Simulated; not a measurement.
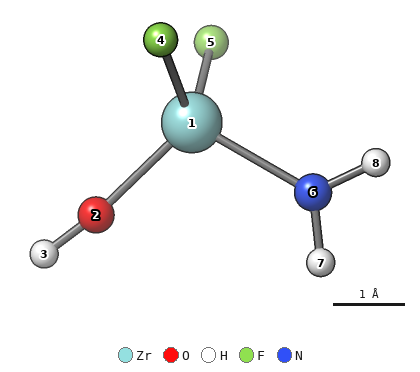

*The structure as given in the input (ball-and-stick view, seen at a tilt; atoms are numbered from 1 in the order of the input). Sticks mark near contacts.*

Bond lengths as drawn: F–Zr 1.92 Å, H–N 1.01 Å, H–O 0.94 Å, N–Zr 2.04 Å and O–Zr 1.92 Å.

## Molecular dynamics, with input and output: ZrNH3OF2 (part 1 of 4)

- system: ZrNH3OF2
- method: RHF/def2-SVP

It belongs to a series of runs on one base structure; here: dynamics from the start. Figures and captions count atoms from 1; the log counts them from 0 in places.

## Input file
```yaml
crystal:
  periodic: [false, false, false]
  atoms:
    - { symbol: Zr, position_ang: [-0.123491, -0.068179, -0.006411] }
    - { symbol: O, position_ang: [-0.38591, -0.118419, 1.891174] }
    - { symbol: H, position_ang: [-0.457778, -0.042264, 2.82555] }
    - { symbol: F, position_ang: [1.741808, -0.026876, -0.477558] }
    - { symbol: F, position_ang: [-0.900477, 1.493776, -0.818139] }
    - { symbol: "N", position_ang: [-0.989902, -1.737606, -0.787059] }
    - { symbol: H, position_ang: [-1.449829, -2.465074, -0.266494] }
    - { symbol: H, position_ang: [-1.031721, -1.976757, -1.763564] }
basis:
  gaussian: { orbitals: def2-SVP }
hamiltonian:
  xc: hf
md:
  timestep: 0.5
  n_steps: 300
  ensemble: nvt_nose_hoover
  temperature: 300.0
  initial_velocities: maxwell_boltzmann
  seed: 887140
  nose_hoover: { tau: 300.0, chain_length: 3 }
  masses: [{ species: H, mass: 10.0 }]
```

Machine: 1 thread of Arm Neoverse V2, 24 GiB of memory available, shared host.

Command:
```bash
dft run input.yaml --threads 1 --pin off --max-ram 2048MiB --backend cpu --events-out ev --progress --plain --runs-dir out
```

## What the program printed
```
Engine: dft, aarch64-unknown-linux-gnu
Functional definition: HF
  exchange = exact_x
  correlation = 0
1092 factors; integrals over basis functions are off by at most 7.0e-4 eV
mean field evaluation 1: about -10237.1223 eV, gradient 6.3e1 eV
mean field evaluation 2: about -10237.2191 eV, gradient 6.3e1 eV
mean field evaluation 4: about -10244.4826 eV, gradient 2.7e0 eV
mean field evaluation 8: about -10244.5418 eV, gradient 3.0e-1 eV
mean field -10244.54208655 eV, -376.4799776805 hartree, gradient 6.5e-5 eV, S^2 0.000000; 0 other end points of the search recorded, 0 dependent functions left out
the calculation of the forces begins
reference -10244.54208655 eV, -376.4799776805 hartree; 24, 24 occupied and 78, 78 virtual orbitals, 1092 factors
md step     0: t =     0.00 fs  T =   300.0 K  F+E_penalty+E_count = -10244.54208655 eV  E_kin = 0.232668 eV  conserved = -10244.30941855 eV  (39 SCF iters)
these checks for a lower state are left out or cut short: starts, cluster_reference, orbital_swaps, neighbouring_geometries, increment
1092 factors; integrals over basis functions are off by at most 7.2e-4 eV
mean field evaluation 16: about -10244.5380 eV, gradient 1.3e0 eV
mean field -10244.54088744 eV, -376.4799336143 hartree, gradient 1.1e-5 eV, S^2 0.000000; 0 other end points of the search recorded, 0 dependent functions left out
the calculation of the forces begins
reference -10244.54088744 eV, -376.4799336143 hartree; 24, 24 occupied and 78, 78 virtual orbitals, 1092 factors
md step     1: t =     0.50 fs  T =   298.5 K  F+E_penalty+E_count = -10244.54088744 eV  E_kin = 0.231479 eV  conserved = -10244.30940869 eV  (39 SCF iters)
[... from here on the SCF iterations and repeated set-up lines of each step are left out, up to the last step ...]
md step     2: t =     1.00 fs  T =   293.8 K  F+E_penalty+E_count = -10244.53726958 eV  E_kin = 0.227882 eV  conserved = -10244.30938777 eV  (40 SCF iters)
md step     3: t =     1.50 fs  T =   286.5 K  F+E_penalty+E_count = -10244.53155058 eV  E_kin = 0.222192 eV  conserved = -10244.30935842 eV  (40 SCF iters)
md step     4: t =     2.00 fs  T =   277.0 K  F+E_penalty+E_count = -10244.52418521 eV  E_kin = 0.214862 eV  conserved = -10244.30932360 eV  (40 SCF iters)
md step     5: t =     2.50 fs  T =   266.2 K  F+E_penalty+E_count = -10244.51571850 eV  E_kin = 0.206432 eV  conserved = -10244.30928640 eV  (40 SCF iters)
md step     6: t =     3.00 fs  T =   254.6 K  F+E_penalty+E_count = -10244.50673702 eV  E_kin = 0.197488 eV  conserved = -10244.30924971 eV  (40 SCF iters)
md step     7: t =     3.50 fs  T =   243.2 K  F+E_penalty+E_count = -10244.49782240 eV  E_kin = 0.188607 eV  conserved = -10244.30921610 eV  (41 SCF iters)
md step     8: t =     4.00 fs  T =   232.5 K  F+E_penalty+E_count = -10244.48950995 eV  E_kin = 0.180324 eV  conserved = -10244.30918771 eV  (40 SCF iters)
md step     9: t =     4.50 fs  T =   223.2 K  F+E_penalty+E_count = -10244.48225413 eV  E_kin = 0.173091 eV  conserved = -10244.30916601 eV  (40 SCF iters)
md step    10: t =     5.00 fs  T =   215.7 K  F+E_penalty+E_count = -10244.47640266 eV  E_kin = 0.167254 eV  conserved = -10244.30915218 eV  (40 SCF iters)
md step    11: t =     5.50 fs  T =   210.2 K  F+E_penalty+E_count = -10244.47217865 eV  E_kin = 0.163037 eV  conserved = -10244.30914671 eV  (41 SCF iters)
md step    12: t =     6.00 fs  T =   207.0 K  F+E_penalty+E_count = -10244.46967177 eV  E_kin = 0.160528 eV  conserved = -10244.30914960 eV  (40 SCF iters)
md step    13: t =     6.50 fs  T =   205.9 K  F+E_penalty+E_count = -10244.46883798 eV  E_kin = 0.159686 eV  conserved = -10244.30916036 eV  (40 SCF iters)
md step    14: t =     7.00 fs  T =   206.7 K  F+E_penalty+E_count = -10244.46950727 eV  E_kin = 0.160339 eV  conserved = -10244.30917804 eV  (40 SCF iters)
md step    15: t =     7.50 fs  T =   209.2 K  F+E_penalty+E_count = -10244.47139926 eV  E_kin = 0.162210 eV  conserved = -10244.30920151 eV  (40 SCF iters)
md step    16: t =     8.00 fs  T =   212.7 K  F+E_penalty+E_count = -10244.47414458 eV  E_kin = 0.164931 eV  conserved = -10244.30922857 eV  (40 SCF iters)
md step    17: t =     8.50 fs  T =   216.7 K  F+E_penalty+E_count = -10244.47731448 eV  E_kin = 0.168075 eV  conserved = -10244.30925742 eV  (40 SCF iters)
md step    18: t =     9.00 fs  T =   220.7 K  F+E_penalty+E_count = -10244.48045287 eV  E_kin = 0.171188 eV  conserved = -10244.30928582 eV  (40 SCF iters)
md step    19: t =     9.50 fs  T =   224.1 K  F+E_penalty+E_count = -10244.48311267 eV  E_kin = 0.173826 eV  conserved = -10244.30931146 eV  (64 SCF iters)
md step    20: t =    10.00 fs  T =   226.4 K  F+E_penalty+E_count = -10244.48489282 eV  E_kin = 0.175589 eV  conserved = -10244.30933210 eV  (40 SCF iters)
md step    21: t =    10.50 fs  T =   227.1 K  F+E_penalty+E_count = -10244.48547388 eV  E_kin = 0.176161 eV  conserved = -10244.30934577 eV  (41 SCF iters)
md step    22: t =    11.00 fs  T =   226.1 K  F+E_penalty+E_count = -10244.48464895 eV  E_kin = 0.175335 eV  conserved = -10244.30935096 eV  (41 SCF iters)
md step    23: t =    11.50 fs  T =   223.1 K  F+E_penalty+E_count = -10244.48234714 eV  E_kin = 0.173042 eV  conserved = -10244.30934683 eV  (40 SCF iters)
md step    24: t =    12.00 fs  T =   218.4 K  F+E_penalty+E_count = -10244.47864620 eV  E_kin = 0.169359 eV  conserved = -10244.30933333 eV  (40 SCF iters)
md step    25: t =    12.50 fs  T =   212.1 K  F+E_penalty+E_count = -10244.47377215 eV  E_kin = 0.164512 eV  conserved = -10244.30931135 eV  (40 SCF iters)
md step    26: t =    13.00 fs  T =   204.8 K  F+E_penalty+E_count = -10244.46808430 eV  E_kin = 0.158858 eV  conserved = -10244.30928269 eV  (40 SCF iters)
md step    27: t =    13.50 fs  T =   197.1 K  F+E_penalty+E_count = -10244.46204557 eV  E_kin = 0.152857 eV  conserved = -10244.30925001 eV  (39 SCF iters)
md step    28: t =    14.00 fs  T =   189.6 K  F+E_penalty+E_count = -10244.45618006 eV  E_kin = 0.147030 eV  conserved = -10244.30921657 eV  (39 SCF iters)
md step    29: t =    14.50 fs  T =   183.0 K  F+E_penalty+E_count = -10244.45102126 eV  E_kin = 0.141907 eV  conserved = -10244.30918588 eV  (39 SCF iters)
md step    30: t =    15.00 fs  T =   177.9 K  F+E_penalty+E_count = -10244.44705635 eV  E_kin = 0.137972 eV  conserved = -10244.30916135 eV  (39 SCF iters)
md step    31: t =    15.50 fs  T =   174.9 K  F+E_penalty+E_count = -10244.44467295 eV  E_kin = 0.135610 eV  conserved = -10244.30914580 eV  (39 SCF iters)
md step    32: t =    16.00 fs  T =   174.1 K  F+E_penalty+E_count = -10244.44411502 eV  E_kin = 0.135063 eV  conserved = -10244.30914109 eV  (39 SCF iters)
md step    33: t =    16.50 fs  T =   175.9 K  F+E_penalty+E_count = -10244.44545403 eV  E_kin = 0.136401 eV  conserved = -10244.30914787 eV  (39 SCF iters)
md step    34: t =    17.00 fs  T =   179.9 K  F+E_penalty+E_count = -10244.44857954 eV  E_kin = 0.139516 eV  conserved = -10244.30916541 eV  (39 SCF iters)
md step    35: t =    17.50 fs  T =   185.8 K  F+E_penalty+E_count = -10244.45321107 eV  E_kin = 0.144128 eV  conserved = -10244.30919173 eV  (38 SCF iters)
md step    36: t =    18.00 fs  T =   193.2 K  F+E_penalty+E_count = -10244.45892961 eV  E_kin = 0.149822 eV  conserved = -10244.30922380 eV  (39 SCF iters)
md step    37: t =    18.50 fs  T =   201.3 K  F+E_penalty+E_count = -10244.46522489 eV  E_kin = 0.156091 eV  conserved = -10244.30925807 eV  (39 SCF iters)
md step    38: t =    19.00 fs  T =   209.4 K  F+E_penalty+E_count = -10244.47155157 eV  E_kin = 0.162394 eV  conserved = -10244.30929086 eV  (39 SCF iters)
md step    39: t =    19.50 fs  T =   216.9 K  F+E_penalty+E_count = -10244.47738697 eV  E_kin = 0.168211 eV  conserved = -10244.30931892 eV  (40 SCF iters)
md step    40: t =    20.00 fs  T =   223.2 K  F+E_penalty+E_count = -10244.48228280 eV  E_kin = 0.173096 eV  conserved = -10244.30933972 eV  (40 SCF iters)
md step    41: t =    20.50 fs  T =   227.9 K  F+E_penalty+E_count = -10244.48590497 eV  E_kin = 0.176717 eV  conserved = -10244.30935181 eV  (40 SCF iters)
md step    42: t =    21.00 fs  T =   230.6 K  F+E_penalty+E_count = -10244.48805745 eV  E_kin = 0.178878 eV  conserved = -10244.30935479 eV  (40 SCF iters)
md step    43: t =    21.50 fs  T =   231.5 K  F+E_penalty+E_count = -10244.48868888 eV  E_kin = 0.179526 eV  conserved = -10244.30934895 eV  (41 SCF iters)
md step    44: t =    22.00 fs  T =   230.5 K  F+E_penalty+E_count = -10244.48788475 eV  E_kin = 0.178746 eV  conserved = -10244.30933621 eV  (41 SCF iters)
md step    45: t =    22.50 fs  T =   227.9 K  F+E_penalty+E_count = -10244.48584394 eV  E_kin = 0.176735 eV  conserved = -10244.30931829 eV  (40 SCF iters)
md step    46: t =    23.00 fs  T =   224.1 K  F+E_penalty+E_count = -10244.48284912 eV  E_kin = 0.173773 eV  conserved = -10244.30929742 eV  (40 SCF iters)
md step    47: t =    23.50 fs  T =   219.4 K  F+E_penalty+E_count = -10244.47923157 eV  E_kin = 0.170189 eV  conserved = -10244.30927582 eV  (40 SCF iters)
md step    48: t =    24.00 fs  T =   214.5 K  F+E_penalty+E_count = -10244.47533609 eV  E_kin = 0.166326 eV  conserved = -10244.30925545 eV  (40 SCF iters)
md step    49: t =    24.50 fs  T =   209.5 K  F+E_penalty+E_count = -10244.47148910 eV  E_kin = 0.162508 eV  conserved = -10244.30923797 eV  (40 SCF iters)
md step    50: t =    25.00 fs  T =   205.0 K  F+E_penalty+E_count = -10244.46797213 eV  E_kin = 0.159016 eV  conserved = -10244.30922452 eV  (40 SCF iters)
md step    51: t =    25.50 fs  T =   201.2 K  F+E_penalty+E_count = -10244.46500249 eV  E_kin = 0.156067 eV  conserved = -10244.30921593 eV  (40 SCF iters)
md step    52: t =    26.00 fs  T =   198.3 K  F+E_penalty+E_count = -10244.46272094 eV  E_kin = 0.153801 eV  conserved = -10244.30921254 eV  (63 SCF iters)
md step    53: t =    26.50 fs  T =   196.3 K  F+E_penalty+E_count = -10244.46118669 eV  E_kin = 0.152277 eV  conserved = -10244.30921401 eV  (40 SCF iters)
md step    54: t =    27.00 fs  T =   195.3 K  F+E_penalty+E_count = -10244.46037994 eV  E_kin = 0.151477 eV  conserved = -10244.30921992 eV  (39 SCF iters)
md step    55: t =    27.50 fs  T =   195.1 K  F+E_penalty+E_count = -10244.46020959 eV  E_kin = 0.151309 eV  conserved = -10244.30922947 eV  (39 SCF iters)
md step    56: t =    28.00 fs  T =   195.5 K  F+E_penalty+E_count = -10244.46052657 eV  E_kin = 0.151627 eV  conserved = -10244.30924157 eV  (39 SCF iters)
md step    57: t =    28.50 fs  T =   196.3 K  F+E_penalty+E_count = -10244.46114110 eV  E_kin = 0.152241 eV  conserved = -10244.30925500 eV  (39 SCF iters)
md step    58: t =    29.00 fs  T =   197.2 K  F+E_penalty+E_count = -10244.46184277 eV  E_kin = 0.152943 eV  conserved = -10244.30926841 eV  (40 SCF iters)
md step    59: t =    29.50 fs  T =   198.0 K  F+E_penalty+E_count = -10244.46242180 eV  E_kin = 0.153524 eV  conserved = -10244.30928054 eV  (40 SCF iters)
md step    60: t =    30.00 fs  T =   198.3 K  F+E_penalty+E_count = -10244.46268968 eV  E_kin = 0.153796 eV  conserved = -10244.30929022 eV  (39 SCF iters)
md step    61: t =    30.50 fs  T =   198.1 K  F+E_penalty+E_count = -10244.46249733 eV  E_kin = 0.153612 eV  conserved = -10244.30929661 eV  (40 SCF iters)
md step    62: t =    31.00 fs  T =   197.1 K  F+E_penalty+E_count = -10244.46174869 eV  E_kin = 0.152876 eV  conserved = -10244.30929921 eV  (40 SCF iters)
md step    63: t =    31.50 fs  T =   195.4 K  F+E_penalty+E_count = -10244.46040843 eV  E_kin = 0.151552 eV  conserved = -10244.30929796 eV  (39 SCF iters)
md step    64: t =    32.00 fs  T =   193.0 K  F+E_penalty+E_count = -10244.45850260 eV  E_kin = 0.149666 eV  conserved = -10244.30929323 eV  (39 SCF iters)
md step    65: t =    32.50 fs  T =   189.9 K  F+E_penalty+E_count = -10244.45611273 eV  E_kin = 0.147298 eV  conserved = -10244.30928575 eV  (39 SCF iters)
md step    66: t =    33.00 fs  T =   186.4 K  F+E_penalty+E_count = -10244.45336412 eV  E_kin = 0.144574 eV  conserved = -10244.30927646 eV  (39 SCF iters)
md step    67: t =    33.50 fs  T =   182.6 K  F+E_penalty+E_count = -10244.45041056 eV  E_kin = 0.141646 eV  conserved = -10244.30926628 eV  (39 SCF iters)
md step    68: t =    34.00 fs  T =   178.8 K  F+E_penalty+E_count = -10244.44741829 eV  E_kin = 0.138679 eV  conserved = -10244.30925635 eV  (39 SCF iters)
md step    69: t =    34.50 fs  T =   175.1 K  F+E_penalty+E_count = -10244.44454996 eV  E_kin = 0.135835 eV  conserved = -10244.30924735 eV  (39 SCF iters)
md step    70: t =    35.00 fs  T =   171.8 K  F+E_penalty+E_count = -10244.44195227 eV  E_kin = 0.133260 eV  conserved = -10244.30923987 eV  (39 SCF iters)
md step    71: t =    35.50 fs  T =   169.0 K  F+E_penalty+E_count = -10244.43974616 eV  E_kin = 0.131075 eV  conserved = -10244.30923432 eV  (39 SCF iters)
md step    72: t =    36.00 fs  T =   166.8 K  F+E_penalty+E_count = -10244.43801987 eV  E_kin = 0.129367 eV  conserved = -10244.30923099 eV  (39 SCF iters)
md step    73: t =    36.50 fs  T =   165.3 K  F+E_penalty+E_count = -10244.43682405 eV  E_kin = 0.128188 eV  conserved = -10244.30923013 eV  (39 SCF iters)
md step    74: t =    37.00 fs  T =   164.5 K  F+E_penalty+E_count = -10244.43616849 eV  E_kin = 0.127546 eV  conserved = -10244.30923186 eV  (39 SCF iters)
md step    75: t =    37.50 fs  T =   164.3 K  F+E_penalty+E_count = -10244.43602055 eV  E_kin = 0.127410 eV  conserved = -10244.30923616 eV  (39 SCF iters)
md step    76: t =    38.00 fs  T =   164.7 K  F+E_penalty+E_count = -10244.43630635 eV  E_kin = 0.127705 eV  conserved = -10244.30924274 eV  (39 SCF iters)
md step    77: t =    38.50 fs  T =   165.5 K  F+E_penalty+E_count = -10244.43691620 eV  E_kin = 0.128324 eV  conserved = -10244.30925096 eV  (39 SCF iters)
md step    78: t =    39.00 fs  T =   166.5 K  F+E_penalty+E_count = -10244.43771516 eV  E_kin = 0.129131 eV  conserved = -10244.30925983 eV  (39 SCF iters)
md step    79: t =    39.50 fs  T =   167.6 K  F+E_penalty+E_count = -10244.43855884 eV  E_kin = 0.129984 eV  conserved = -10244.30926812 eV  (39 SCF iters)
md step    80: t =    40.00 fs  T =   168.6 K  F+E_penalty+E_count = -10244.43931268 eV  E_kin = 0.130749 eV  conserved = -10244.30927454 eV  (39 SCF iters)
md step    81: t =    40.50 fs  T =   169.3 K  F+E_penalty+E_count = -10244.43987193 eV  E_kin = 0.131324 eV  conserved = -10244.30927799 eV  (40 SCF iters)
md step    82: t =    41.00 fs  T =   169.7 K  F+E_penalty+E_count = -10244.44017819 eV  E_kin = 0.131649 eV  conserved = -10244.30927783 eV  (39 SCF iters)
md step    83: t =    41.50 fs  T =   169.8 K  F+E_penalty+E_count = -10244.44022913 eV  E_kin = 0.131723 eV  conserved = -10244.30927403 eV  (39 SCF iters)
md step    84: t =    42.00 fs  T =   169.7 K  F+E_penalty+E_count = -10244.44007874 eV  E_kin = 0.131599 eV  conserved = -10244.30926721 eV  (39 SCF iters)
md step    85: t =    42.50 fs  T =   169.4 K  F+E_penalty+E_count = -10244.43982734 eV  E_kin = 0.131376 eV  conserved = -10244.30925858 eV  (63 SCF iters)
md step    86: t =    43.00 fs  T =   169.1 K  F+E_penalty+E_count = -10244.43960293 eV  E_kin = 0.131180 eV  conserved = -10244.30924972 eV  (39 SCF iters)
md step    87: t =    43.50 fs  T =   169.1 K  F+E_penalty+E_count = -10244.43953680 eV  E_kin = 0.131142 eV  conserved = -10244.30924230 eV  (40 SCF iters)
md step    88: t =    44.00 fs  T =   169.4 K  F+E_penalty+E_count = -10244.43973777 eV  E_kin = 0.131368 eV  conserved = -10244.30923779 eV  (39 SCF iters)
md step    89: t =    44.50 fs  T =   170.1 K  F+E_penalty+E_count = -10244.44026948 eV  E_kin = 0.131921 eV  conserved = -10244.30923722 eV  (40 SCF iters)
md step    90: t =    45.00 fs  T =   171.2 K  F+E_penalty+E_count = -10244.44113467 eV  E_kin = 0.132804 eV  conserved = -10244.30924093 eV  (39 SCF iters)
md step    91: t =    45.50 fs  T =   172.7 K  F+E_penalty+E_count = -10244.44226924 eV  E_kin = 0.133953 eV  conserved = -10244.30924875 eV  (39 SCF iters)
md step    92: t =    46.00 fs  T =   174.4 K  F+E_penalty+E_count = -10244.44354652 eV  E_kin = 0.135242 eV  conserved = -10244.30925969 eV  (39 SCF iters)
md step    93: t =    46.50 fs  T =   176.0 K  F+E_penalty+E_count = -10244.44479205 eV  E_kin = 0.136498 eV  conserved = -10244.30927230 eV  (39 SCF iters)
md step    94: t =    47.00 fs  T =   177.3 K  F+E_penalty+E_count = -10244.44580604 eV  E_kin = 0.137523 eV  conserved = -10244.30928485 eV  (39 SCF iters)
md step    95: t =    47.50 fs  T =   178.1 K  F+E_penalty+E_count = -10244.44639055 eV  E_kin = 0.138121 eV  conserved = -10244.30929554 eV  (39 SCF iters)
md step    96: t =    48.00 fs  T =   178.1 K  F+E_penalty+E_count = -10244.44637763 eV  E_kin = 0.138125 eV  conserved = -10244.30930275 eV  (39 SCF iters)
md step    97: t =    48.50 fs  T =   177.2 K  F+E_penalty+E_count = -10244.44565433 eV  E_kin = 0.137424 eV  conserved = -10244.30930531 eV  (39 SCF iters)
md step    98: t =    49.00 fs  T =   175.3 K  F+E_penalty+E_count = -10244.44418118 eV  E_kin = 0.135978 eV  conserved = -10244.30930263 eV  (39 SCF iters)
md step    99: t =    49.50 fs  T =   172.6 K  F+E_penalty+E_count = -10244.44200095 eV  E_kin = 0.133831 eV  conserved = -10244.30929485 eV  (39 SCF iters)
md step   100: t =    50.00 fs  T =   169.0 K  F+E_penalty+E_count = -10244.43923650 eV  E_kin = 0.131103 eV  conserved = -10244.30928285 eV  (39 SCF iters)
md step   101: t =    50.50 fs  T =   165.0 K  F+E_penalty+E_count = -10244.43607688 eV  E_kin = 0.127983 eV  conserved = -10244.30926811 eV  (39 SCF iters)
md step   102: t =    51.00 fs  T =   160.8 K  F+E_penalty+E_count = -10244.43275390 eV  E_kin = 0.124699 eV  conserved = -10244.30925264 eV  (41 SCF iters)
md step   103: t =    51.50 fs  T =   156.7 K  F+E_penalty+E_count = -10244.42951150 eV  E_kin = 0.121495 eV  conserved = -10244.30923855 eV  (40 SCF iters)
md step   104: t =    52.00 fs  T =   152.9 K  F+E_penalty+E_count = -10244.42657284 eV  E_kin = 0.118591 eV  conserved = -10244.30922769 eV  (40 SCF iters)
md step   105: t =    52.50 fs  T =   149.8 K  F+E_penalty+E_count = -10244.42411045 eV  E_kin = 0.116158 eV  conserved = -10244.30922152 eV  (40 SCF iters)
md step   106: t =    53.00 fs  T =   147.4 K  F+E_penalty+E_count = -10244.42222396 eV  E_kin = 0.114295 eV  conserved = -10244.30922097 eV  (40 SCF iters)
md step   107: t =    53.50 fs  T =   145.7 K  F+E_penalty+E_count = -10244.42092850 eV  E_kin = 0.113019 eV  conserved = -10244.30922536 eV  (40 SCF iters)
md step   108: t =    54.00 fs  T =   144.8 K  F+E_penalty+E_count = -10244.42015879 eV  E_kin = 0.112264 eV  conserved = -10244.30923385 eV  (40 SCF iters)
md step   109: t =    54.50 fs  T =   144.3 K  F+E_penalty+E_count = -10244.41978385 eV  E_kin = 0.111901 eV  conserved = -10244.30924491 eV  (41 SCF iters)
md step   110: t =    55.00 fs  T =   144.1 K  F+E_penalty+E_count = -10244.41963226 eV  E_kin = 0.111762 eV  conserved = -10244.30925652 eV  (40 SCF iters)
md step   111: t =    55.50 fs  T =   144.0 K  F+E_penalty+E_count = -10244.41952256 eV  E_kin = 0.111666 eV  conserved = -10244.30926677 eV  (40 SCF iters)
md step   112: t =    56.00 fs  T =   143.7 K  F+E_penalty+E_count = -10244.41929272 eV  E_kin = 0.111454 eV  conserved = -10244.30927415 eV  (40 SCF iters)
md step   113: t =    56.50 fs  T =   143.1 K  F+E_penalty+E_count = -10244.41882379 eV  E_kin = 0.111006 eV  conserved = -10244.30927778 eV  (40 SCF iters)
md step   114: t =    57.00 fs  T =   142.2 K  F+E_penalty+E_count = -10244.41805407 eV  E_kin = 0.110261 eV  conserved = -10244.30927777 eV  (40 SCF iters)
md step   115: t =    57.50 fs  T =   140.8 K  F+E_penalty+E_count = -10244.41698054 eV  E_kin = 0.109217 eV  conserved = -10244.30927400 eV  (40 SCF iters)
md step   116: t =    58.00 fs  T =   139.2 K  F+E_penalty+E_count = -10244.41565306 eV  E_kin = 0.107920 eV  conserved = -10244.30926823 eV  (40 SCF iters)
md step   117: t =    58.50 fs  T =   137.3 K  F+E_penalty+E_count = -10244.41415614 eV  E_kin = 0.106455 eV  conserved = -10244.30926156 eV  (64 SCF iters)
md step   118: t =    59.00 fs  T =   135.3 K  F+E_penalty+E_count = -10244.41259025 eV  E_kin = 0.104921 eV  conserved = -10244.30925523 eV  (40 SCF iters)
md step   119: t =    59.50 fs  T =   133.3 K  F+E_penalty+E_count = -10244.41105251 eV  E_kin = 0.103413 eV  conserved = -10244.30925020 eV  (40 SCF iters)
md step   120: t =    60.00 fs  T =   131.5 K  F+E_penalty+E_count = -10244.40962235 eV  E_kin = 0.102011 eV  conserved = -10244.30924689 eV  (40 SCF iters)
```

Time and hardware: the run behind this (8 atoms in its input) took 9.5 min (wall time) on one thread of Arm Neoverse V2. The machine was shared, so the time is rough. The program was a development build.
